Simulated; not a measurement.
# Run report: TaH$_{2}$Cl$_{3}$F$_{2}$, molecular dynamics (part 1 of 5)

- system: TaH$_{2}$Cl$_{3}$F$_{2}$
- method: RKS PBE/def2-SVP

It belongs to a series of runs on one base structure; here: dynamics from the highest image of the converged band. Figures and captions count atoms from 1; the log counts them from 0 in places.

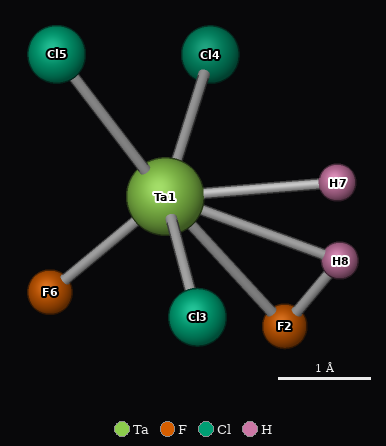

Figure 1. The structure as given in the input (ball-and-stick view, seen at a tilt; atoms are numbered from 1 in the order of the input). Sticks mark near contacts.

## The input
```yaml
crystal:
  periodic: [false, false, false]
  atoms:
    - { symbol: Ta, position_ang: [-0.154705, 0.312847, 0.167347] }
    - { symbol: F, position_ang: [1.945119, -0.381337, 0.347486] }
    - { symbol: Cl, position_ang: [-0.217548, 0.348282, 2.496333] }
    - { symbol: Cl, position_ang: [0.391321, 1.019043, -1.985174] }
    - { symbol: Cl, position_ang: [-2.265231, 1.216549, 0.016389] }
    - { symbol: F, position_ang: [-0.344881, -1.520836, -0.133194] }
    - { symbol: H, position_ang: [1.20071, 1.588427, 0.538871] }
    - { symbol: H, position_ang: [1.865314, 0.724425, 0.507642] }
basis:
  gaussian: { orbitals: def2-SVP }
hamiltonian:
  xc: pbe
md:
  timestep: 0.5
  n_steps: 200
  ensemble: nve
  temperature: 300.0
  initial_velocities: maxwell_boltzmann
  seed: 8956
```

Hardware: 4 threads of Arm Neoverse V1, 24 GiB of memory available, shared host.

Launch command:
```bash
dft run input.yaml --threads 4 --pin off --max-ram 5120MiB --backend cpu --events-out ev --progress --plain --runs-dir out
```

## Log
```
Engine: dft, aarch64-unknown-linux-gnu
Functional definition: PBE
  parameter kappa = 0.804
  parameter beta = 0.06672455060314922
  exchange = pbe_x(kappa = kappa, mu = beta*pi^2/3)
  correlation = pbe_c(beta = beta)
1301 factors; their error is unknown
mean field evaluation 1: about -44553.5103 eV, gradient 4.5e1 eV
mean field evaluation 2: about -44468.9271 eV, gradient 2.3e2 eV
mean field evaluation 4: about -44556.4457 eV, gradient 1.9e1 eV
mean field evaluation 8: about -44557.1889 eV, gradient 9.0e-2 eV
mean field evaluation 16: about -44557.1062 eV, gradient 1.9e-4 eV
mean field -44557.10615094 eV, -1637.4434491559 hartree, gradient 2.1e-5 eV, S^2 0.000000; 0 other end points of the search recorded, 0 dependent functions left out
the calculation of the forces begins
reference -44557.10621588 eV, -1637.4434515423 hartree; 42, 42 occupied and 82, 82 virtual orbitals, 1301 factors
md step     0: t =     0.00 fs  T =   300.0 K  F+E_penalty+E_count = -44557.10615094 eV  E_kin = 0.232668 eV  conserved = -44556.87348295 eV  (30 SCF iters)
these checks for a lower state are left out or cut short: starts, cluster_reference, orbital_swaps, neighbouring_geometries, increment
1301 factors; their error is unknown
mean field -44557.10506209 eV, -1637.4434091412 hartree, gradient 9.9e-6 eV, S^2 0.000000; 0 other end points of the search recorded, 0 dependent functions left out
the calculation of the forces begins
reference -44557.10512700 eV, -1637.4434115268 hartree; 42, 42 occupied and 82, 82 virtual orbitals, 1301 factors
md step     1: t =     0.50 fs  T =   298.6 K  F+E_penalty+E_count = -44557.10506209 eV  E_kin = 0.231582 eV  conserved = -44556.87348002 eV  (34 SCF iters)
[... from here on the SCF iterations and repeated set-up lines of each step are left out, up to the last step ...]
md step     2: t =     1.00 fs  T =   293.6 K  F+E_penalty+E_count = -44557.10116243 eV  E_kin = 0.227703 eV  conserved = -44556.87345947 eV  (34 SCF iters)
md step     3: t =     1.50 fs  T =   285.4 K  F+E_penalty+E_count = -44557.09479963 eV  E_kin = 0.221377 eV  conserved = -44556.87342225 eV  (34 SCF iters)
md step     4: t =     2.00 fs  T =   274.9 K  F+E_penalty+E_count = -44557.08658725 eV  E_kin = 0.213216 eV  conserved = -44556.87337131 eV  (34 SCF iters)
md step     5: t =     2.50 fs  T =   263.1 K  F+E_penalty+E_count = -44557.07735291 eV  E_kin = 0.204041 eV  conserved = -44556.87331225 eV  (34 SCF iters)
md step     6: t =     3.00 fs  T =   251.2 K  F+E_penalty+E_count = -44557.06804915 eV  E_kin = 0.194797 eV  conserved = -44556.87325239 eV  (34 SCF iters)
md step     7: t =     3.50 fs  T =   240.4 K  F+E_penalty+E_count = -44557.05963358 eV  E_kin = 0.186433 eV  conserved = -44556.87320060 eV  (34 SCF iters)
md step     8: t =     4.00 fs  T =   231.8 K  F+E_penalty+E_count = -44557.05292901 eV  E_kin = 0.179763 eV  conserved = -44556.87316566 eV  (34 SCF iters)
md step     9: t =     4.50 fs  T =   226.1 K  F+E_penalty+E_count = -44557.04848829 eV  E_kin = 0.175334 eV  conserved = -44556.87315382 eV  (34 SCF iters)
md step    10: t =     5.00 fs  T =   223.5 K  F+E_penalty+E_count = -44557.04649562 eV  E_kin = 0.173328 eV  conserved = -44556.87316794 eV  (35 SCF iters)
md step    11: t =     5.50 fs  T =   223.7 K  F+E_penalty+E_count = -44557.04672895 eV  E_kin = 0.173524 eV  conserved = -44556.87320500 eV  (35 SCF iters)
md step    12: t =     6.00 fs  T =   226.1 K  F+E_penalty+E_count = -44557.04860271 eV  E_kin = 0.175345 eV  conserved = -44556.87325808 eV  (35 SCF iters)
md step    13: t =     6.50 fs  T =   229.5 K  F+E_penalty+E_count = -44557.05127910 eV  E_kin = 0.177962 eV  conserved = -44556.87331713 eV  (34 SCF iters)
md step    14: t =     7.00 fs  T =   232.7 K  F+E_penalty+E_count = -44557.05382505 eV  E_kin = 0.180453 eV  conserved = -44556.87337156 eV  (34 SCF iters)
md step    15: t =     7.50 fs  T =   234.6 K  F+E_penalty+E_count = -44557.05537721 eV  E_kin = 0.181965 eV  conserved = -44556.87341214 eV  (34 SCF iters)
md step    16: t =     8.00 fs  T =   234.5 K  F+E_penalty+E_count = -44557.05528308 eV  E_kin = 0.181849 eV  conserved = -44556.87343381 eV  (35 SCF iters)
md step    17: t =     8.50 fs  T =   231.8 K  F+E_penalty+E_count = -44557.05319068 eV  E_kin = 0.179756 eV  conserved = -44556.87343421 eV  (32 SCF iters)
md step    18: t =     9.00 fs  T =   226.5 K  F+E_penalty+E_count = -44557.04908441 eV  E_kin = 0.175670 eV  conserved = -44556.87341468 eV  (33 SCF iters)
md step    19: t =     9.50 fs  T =   219.0 K  F+E_penalty+E_count = -44557.04326557 eV  E_kin = 0.169886 eV  conserved = -44556.87337922 eV  (33 SCF iters)
md step    20: t =    10.00 fs  T =   210.1 K  F+E_penalty+E_count = -44557.03628958 eV  E_kin = 0.162956 eV  conserved = -44556.87333379 eV  (33 SCF iters)
md step    21: t =    10.50 fs  T =   200.6 K  F+E_penalty+E_count = -44557.02887302 eV  E_kin = 0.155588 eV  conserved = -44556.87328523 eV  (33 SCF iters)
md step    22: t =    11.00 fs  T =   191.5 K  F+E_penalty+E_count = -44557.02178482 eV  E_kin = 0.148545 eV  conserved = -44556.87324029 eV  (33 SCF iters)
md step    23: t =    11.50 fs  T =   183.8 K  F+E_penalty+E_count = -44557.01573672 eV  E_kin = 0.142531 eV  conserved = -44556.87320570 eV  (33 SCF iters)
md step    24: t =    12.00 fs  T =   178.1 K  F+E_penalty+E_count = -44557.01128224 eV  E_kin = 0.138097 eV  conserved = -44556.87318565 eV  (33 SCF iters)
md step    25: t =    12.50 fs  T =   174.8 K  F+E_penalty+E_count = -44557.00874247 eV  E_kin = 0.135559 eV  conserved = -44556.87318324 eV  (34 SCF iters)
md step    26: t =    13.00 fs  T =   174.0 K  F+E_penalty+E_count = -44557.00816080 eV  E_kin = 0.134962 eV  conserved = -44556.87319868 eV  (34 SCF iters)
md step    27: t =    13.50 fs  T =   175.4 K  F+E_penalty+E_count = -44557.00929814 eV  E_kin = 0.136069 eV  conserved = -44556.87322961 eV  (34 SCF iters)
md step    28: t =    14.00 fs  T =   178.4 K  F+E_penalty+E_count = -44557.01166832 eV  E_kin = 0.138397 eV  conserved = -44556.87327165 eV  (33 SCF iters)
md step    29: t =    14.50 fs  T =   182.2 K  F+E_penalty+E_count = -44557.01460910 eV  E_kin = 0.141291 eV  conserved = -44556.87331854 eV  (33 SCF iters)
md step    30: t =    15.00 fs  T =   185.7 K  F+E_penalty+E_count = -44557.01738121 eV  E_kin = 0.144018 eV  conserved = -44556.87336314 eV  (33 SCF iters)
md step    31: t =    15.50 fs  T =   188.1 K  F+E_penalty+E_count = -44557.01928132 eV  E_kin = 0.145883 eV  conserved = -44556.87339846 eV  (33 SCF iters)
md step    32: t =    16.00 fs  T =   188.7 K  F+E_penalty+E_count = -44557.01975312 eV  E_kin = 0.146335 eV  conserved = -44556.87341852 eV  (33 SCF iters)
md step    33: t =    16.50 fs  T =   187.0 K  F+E_penalty+E_count = -44557.01848066 eV  E_kin = 0.145061 eV  conserved = -44556.87341973 eV  (33 SCF iters)
md step    34: t =    17.00 fs  T =   183.2 K  F+E_penalty+E_count = -44557.01544681 eV  E_kin = 0.142046 eV  conserved = -44556.87340088 eV  (33 SCF iters)
md step    35: t =    17.50 fs  T =   177.4 K  F+E_penalty+E_count = -44557.01094779 eV  E_kin = 0.137583 eV  conserved = -44556.87336483 eV  (33 SCF iters)
md step    36: t =    18.00 fs  T =   170.5 K  F+E_penalty+E_count = -44557.00555208 eV  E_kin = 0.132235 eV  conserved = -44556.87331698 eV  (34 SCF iters)
md step    37: t =    18.50 fs  T =   163.4 K  F+E_penalty+E_count = -44557.00001078 eV  E_kin = 0.126745 eV  conserved = -44556.87326580 eV  (31 SCF iters)
md step    38: t =    19.00 fs  T =   157.2 K  F+E_penalty+E_count = -44556.99512729 eV  E_kin = 0.121907 eV  conserved = -44556.87322045 eV  (35 SCF iters)
md step    39: t =    19.50 fs  T =   152.7 K  F+E_penalty+E_count = -44556.99161452 eV  E_kin = 0.118425 eV  conserved = -44556.87318930 eV  (36 SCF iters)
md step    40: t =    20.00 fs  T =   150.6 K  F+E_penalty+E_count = -44556.98996772 eV  E_kin = 0.116791 eV  conserved = -44556.87317667 eV  (34 SCF iters)
md step    41: t =    20.50 fs  T =   151.1 K  F+E_penalty+E_count = -44556.99038710 eV  E_kin = 0.117203 eV  conserved = -44556.87318385 eV  (34 SCF iters)
md step    42: t =    21.00 fs  T =   154.1 K  F+E_penalty+E_count = -44556.99275991 eV  E_kin = 0.119552 eV  conserved = -44556.87320765 eV  (34 SCF iters)
md step    43: t =    21.50 fs  T =   159.2 K  F+E_penalty+E_count = -44556.99670614 eV  E_kin = 0.123464 eV  conserved = -44556.87324221 eV  (34 SCF iters)
md step    44: t =    22.00 fs  T =   165.5 K  F+E_penalty+E_count = -44557.00166669 eV  E_kin = 0.128386 eV  conserved = -44556.87328055 eV  (34 SCF iters)
md step    45: t =    22.50 fs  T =   172.4 K  F+E_penalty+E_count = -44557.00700921 eV  E_kin = 0.133692 eV  conserved = -44556.87331672 eV  (34 SCF iters)
md step    46: t =    23.00 fs  T =   178.9 K  F+E_penalty+E_count = -44557.01212524 eV  E_kin = 0.138779 eV  conserved = -44556.87334585 eV  (34 SCF iters)
md step    47: t =    23.50 fs  T =   184.6 K  F+E_penalty+E_count = -44557.01650614 eV  E_kin = 0.143141 eV  conserved = -44556.87336562 eV  (34 SCF iters)
md step    48: t =    24.00 fs  T =   188.8 K  F+E_penalty+E_count = -44557.01978754 eV  E_kin = 0.146413 eV  conserved = -44556.87337497 eV  (34 SCF iters)
md step    49: t =    24.50 fs  T =   191.3 K  F+E_penalty+E_count = -44557.02176817 eV  E_kin = 0.148394 eV  conserved = -44556.87337446 eV  (34 SCF iters)
md step    50: t =    25.00 fs  T =   192.2 K  F+E_penalty+E_count = -44557.02240555 eV  E_kin = 0.149040 eV  conserved = -44556.87336523 eV  (33 SCF iters)
md step    51: t =    25.50 fs  T =   191.4 K  F+E_penalty+E_count = -44557.02179830 eV  E_kin = 0.148448 eV  conserved = -44556.87335014 eV  (33 SCF iters)
md step    52: t =    26.00 fs  T =   189.3 K  F+E_penalty+E_count = -44557.02015432 eV  E_kin = 0.146824 eV  conserved = -44556.87333018 eV  (33 SCF iters)
md step    53: t =    26.50 fs  T =   186.3 K  F+E_penalty+E_count = -44557.01776055 eV  E_kin = 0.144452 eV  conserved = -44556.87330821 eV  (33 SCF iters)
md step    54: t =    27.00 fs  T =   182.7 K  F+E_penalty+E_count = -44557.01494345 eV  E_kin = 0.141657 eV  conserved = -44556.87328644 eV  (33 SCF iters)
md step    55: t =    27.50 fs  T =   178.9 K  F+E_penalty+E_count = -44557.01203268 eV  E_kin = 0.138765 eV  conserved = -44556.87326720 eV  (34 SCF iters)
md step    56: t =    28.00 fs  T =   175.4 K  F+E_penalty+E_count = -44557.00932408 eV  E_kin = 0.136072 eV  conserved = -44556.87325229 eV  (33 SCF iters)
md step    57: t =    28.50 fs  T =   172.5 K  F+E_penalty+E_count = -44557.00704758 eV  E_kin = 0.133804 eV  conserved = -44556.87324407 eV  (34 SCF iters)
md step    58: t =    29.00 fs  T =   170.3 K  F+E_penalty+E_count = -44557.00533750 eV  E_kin = 0.132094 eV  conserved = -44556.87324363 eV  (34 SCF iters)
md step    59: t =    29.50 fs  T =   168.9 K  F+E_penalty+E_count = -44557.00421372 eV  E_kin = 0.130962 eV  conserved = -44556.87325126 eV  (33 SCF iters)
md step    60: t =    30.00 fs  T =   168.0 K  F+E_penalty+E_count = -44557.00357524 eV  E_kin = 0.130309 eV  conserved = -44556.87326655 eV  (34 SCF iters)
md step    61: t =    30.50 fs  T =   167.5 K  F+E_penalty+E_count = -44557.00320996 eV  E_kin = 0.129922 eV  conserved = -44556.87328767 eV  (33 SCF iters)
md step    62: t =    31.00 fs  T =   167.0 K  F+E_penalty+E_count = -44557.00282577 eV  E_kin = 0.129515 eV  conserved = -44556.87331084 eV  (33 SCF iters)
md step    63: t =    31.50 fs  T =   166.0 K  F+E_penalty+E_count = -44557.00210575 eV  E_kin = 0.128774 eV  conserved = -44556.87333140 eV  (33 SCF iters)
md step    64: t =    32.00 fs  T =   164.3 K  F+E_penalty+E_count = -44557.00078049 eV  E_kin = 0.127437 eV  conserved = -44556.87334395 eV  (33 SCF iters)
md step    65: t =    32.50 fs  T =   161.6 K  F+E_penalty+E_count = -44556.99870750 eV  E_kin = 0.125363 eV  conserved = -44556.87334408 eV  (34 SCF iters)
md step    66: t =    33.00 fs  T =   158.1 K  F+E_penalty+E_count = -44556.99593402 eV  E_kin = 0.122604 eV  conserved = -44556.87333045 eV  (34 SCF iters)
md step    67: t =    33.50 fs  T =   154.0 K  F+E_penalty+E_count = -44556.99271408 eV  E_kin = 0.119409 eV  conserved = -44556.87330521 eV  (33 SCF iters)
md step    68: t =    34.00 fs  T =   149.8 K  F+E_penalty+E_count = -44556.98946294 eV  E_kin = 0.116187 eV  conserved = -44556.87327621 eV  (34 SCF iters)
md step    69: t =    34.50 fs  T =   146.2 K  F+E_penalty+E_count = -44556.98664227 eV  E_kin = 0.113390 eV  conserved = -44556.87325250 eV  (33 SCF iters)
md step    70: t =    35.00 fs  T =   143.6 K  F+E_penalty+E_count = -44556.98461999 eV  E_kin = 0.111377 eV  conserved = -44556.87324267 eV  (34 SCF iters)
md step    71: t =    35.50 fs  T =   142.2 K  F+E_penalty+E_count = -44556.98355441 eV  E_kin = 0.110307 eV  conserved = -44556.87324769 eV  (33 SCF iters)
md step    72: t =    36.00 fs  T =   142.0 K  F+E_penalty+E_count = -44556.98336971 eV  E_kin = 0.110107 eV  conserved = -44556.87326320 eV  (33 SCF iters)
md step    73: t =    36.50 fs  T =   142.5 K  F+E_penalty+E_count = -44556.98382752 eV  E_kin = 0.110547 eV  conserved = -44556.87328009 eV  (33 SCF iters)
md step    74: t =    37.00 fs  T =   143.6 K  F+E_penalty+E_count = -44556.98466746 eV  E_kin = 0.111379 eV  conserved = -44556.87328889 eV  (34 SCF iters)
md step    75: t =    37.50 fs  T =   145.0 K  F+E_penalty+E_count = -44556.98575088 eV  E_kin = 0.112467 eV  conserved = -44556.87328354 eV  (35 SCF iters)
md step    76: t =    38.00 fs  T =   146.8 K  F+E_penalty+E_count = -44556.98715197 eV  E_kin = 0.113888 eV  conserved = -44556.87326409 eV  (36 SCF iters)
md step    77: t =    38.50 fs  T =   149.5 K  F+E_penalty+E_count = -44556.98916754 eV  E_kin = 0.115933 eV  conserved = -44556.87323410 eV  (34 SCF iters)
md step    78: t =    39.00 fs  T =   153.5 K  F+E_penalty+E_count = -44556.99226091 eV  E_kin = 0.119061 eV  conserved = -44556.87319993 eV  (34 SCF iters)
md step    79: t =    39.50 fs  T =   159.6 K  F+E_penalty+E_count = -44556.99696307 eV  E_kin = 0.123795 eV  conserved = -44556.87316856 eV  (34 SCF iters)
md step    80: t =    40.00 fs  T =   168.4 K  F+E_penalty+E_count = -44557.00376238 eV  E_kin = 0.130616 eV  conserved = -44556.87314635 eV  (35 SCF iters)
md step    81: t =    40.50 fs  T =   180.3 K  F+E_penalty+E_count = -44557.01300262 eV  E_kin = 0.139864 eV  conserved = -44556.87313878 eV  (35 SCF iters)
md step    82: t =    41.00 fs  T =   195.5 K  F+E_penalty+E_count = -44557.02479833 eV  E_kin = 0.151649 eV  conserved = -44556.87314926 eV  (34 SCF iters)
md step    83: t =    41.50 fs  T =   213.8 K  F+E_penalty+E_count = -44557.03897669 eV  E_kin = 0.165797 eV  conserved = -44556.87317988 eV  (34 SCF iters)
md step    84: t =    42.00 fs  T =   234.4 K  F+E_penalty+E_count = -44557.05505134 eV  E_kin = 0.181821 eV  conserved = -44556.87322989 eV  (34 SCF iters)
md step    85: t =    42.50 fs  T =   256.5 K  F+E_penalty+E_count = -44557.07224810 eV  E_kin = 0.198955 eV  conserved = -44556.87329319 eV  (34 SCF iters)
md step    86: t =    43.00 fs  T =   278.8 K  F+E_penalty+E_count = -44557.08961251 eV  E_kin = 0.216256 eV  conserved = -44556.87335675 eV  (34 SCF iters)
md step    87: t =    43.50 fs  T =   300.2 K  F+E_penalty+E_count = -44557.10622297 eV  E_kin = 0.232823 eV  conserved = -44556.87339981 eV  (34 SCF iters)
md step    88: t =    44.00 fs  T =   319.9 K  F+E_penalty+E_count = -44557.12150579 eV  E_kin = 0.248105 eV  conserved = -44556.87340055 eV  (34 SCF iters)
md step    89: t =    44.50 fs  T =   338.1 K  F+E_penalty+E_count = -44557.13556172 eV  E_kin = 0.262216 eV  conserved = -44556.87334617 eV  (34 SCF iters)
md step    90: t =    45.00 fs  T =   356.0 K  F+E_penalty+E_count = -44557.14932870 eV  E_kin = 0.276080 eV  conserved = -44556.87324864 eV  (33 SCF iters)
md step    91: t =    45.50 fs  T =   375.5 K  F+E_penalty+E_count = -44557.16436682 eV  E_kin = 0.291218 eV  conserved = -44556.87314916 eV  (34 SCF iters)
md step    92: t =    46.00 fs  T =   398.6 K  F+E_penalty+E_count = -44557.18221603 eV  E_kin = 0.309115 eV  conserved = -44556.87310142 eV  (33 SCF iters)
md step    93: t =    46.50 fs  T =   426.1 K  F+E_penalty+E_count = -44557.20359942 eV  E_kin = 0.330464 eV  conserved = -44556.87313551 eV  (34 SCF iters)
md step    94: t =    47.00 fs  T =   457.4 K  F+E_penalty+E_count = -44557.22798955 eV  E_kin = 0.354756 eV  conserved = -44556.87323343 eV  (34 SCF iters)
md step    95: t =    47.50 fs  T =   490.7 K  F+E_penalty+E_count = -44557.25388538 eV  E_kin = 0.380545 eV  conserved = -44556.87334019 eV  (33 SCF iters)
md step    96: t =    48.00 fs  T =   523.8 K  F+E_penalty+E_count = -44557.27964248 eV  E_kin = 0.406242 eV  conserved = -44556.87340015 eV  (34 SCF iters)
md step    97: t =    48.50 fs  T =   555.6 K  F+E_penalty+E_count = -44557.30432115 eV  E_kin = 0.430932 eV  conserved = -44556.87338866 eV  (34 SCF iters)
md step    98: t =    49.00 fs  T =   586.4 K  F+E_penalty+E_count = -44557.32808108 eV  E_kin = 0.454763 eV  conserved = -44556.87331786 eV  (35 SCF iters)
md step    99: t =    49.50 fs  T =   617.3 K  F+E_penalty+E_count = -44557.35201201 eV  E_kin = 0.478789 eV  conserved = -44556.87322345 eV  (33 SCF iters)
md step   100: t =    50.00 fs  T =   650.4 K  F+E_penalty+E_count = -44557.37758685 eV  E_kin = 0.504440 eV  conserved = -44556.87314710 eV  (34 SCF iters)
md step   101: t =    50.50 fs  T =   687.1 K  F+E_penalty+E_count = -44557.40600803 eV  E_kin = 0.532885 eV  conserved = -44556.87312326 eV  (34 SCF iters)
md step   102: t =    51.00 fs  T =   727.9 K  F+E_penalty+E_count = -44557.43766428 eV  E_kin = 0.564494 eV  conserved = -44556.87317046 eV  (33 SCF iters)
md step   103: t =    51.50 fs  T =   771.8 K  F+E_penalty+E_count = -44557.47184600 eV  E_kin = 0.598561 eV  conserved = -44556.87328477 eV  (34 SCF iters)
md step   104: t =    52.00 fs  T =   816.7 K  F+E_penalty+E_count = -44557.50683323 eV  E_kin = 0.633400 eV  conserved = -44556.87343309 eV  (33 SCF iters)
md step   105: t =    52.50 fs  T =   859.9 K  F+E_penalty+E_count = -44557.54043900 eV  E_kin = 0.666884 eV  conserved = -44556.87355478 eV  (33 SCF iters)
md step   106: t =    53.00 fs  T =   899.2 K  F+E_penalty+E_count = -44557.57095718 eV  E_kin = 0.697375 eV  conserved = -44556.87358219 eV  (34 SCF iters)
md step   107: t =    53.50 fs  T =   934.4 K  F+E_penalty+E_count = -44557.59816858 eV  E_kin = 0.724683 eV  conserved = -44556.87348521 eV  (33 SCF iters)
md step   108: t =    54.00 fs  T =   967.6 K  F+E_penalty+E_count = -44557.62372377 eV  E_kin = 0.750408 eV  conserved = -44556.87331533 eV  (34 SCF iters)
md step   109: t =    54.50 fs  T =  1002.0 K  F+E_penalty+E_count = -44557.65028578 eV  E_kin = 0.777088 eV  conserved = -44556.87319758 eV  (34 SCF iters)
md step   110: t =    55.00 fs  T =  1039.8 K  F+E_penalty+E_count = -44557.67965342 eV  E_kin = 0.806416 eV  conserved = -44556.87323712 eV  (34 SCF iters)
md step   111: t =    55.50 fs  T =  1080.3 K  F+E_penalty+E_count = -44557.71122980 eV  E_kin = 0.837807 eV  conserved = -44556.87342240 eV  (34 SCF iters)
```

The PBE/def2-SVP dynamics run behind this (8 atoms in its input) took 6.4 min of wall time on 4 threads of Arm Neoverse V1. The machine was shared, and the program was a development build.
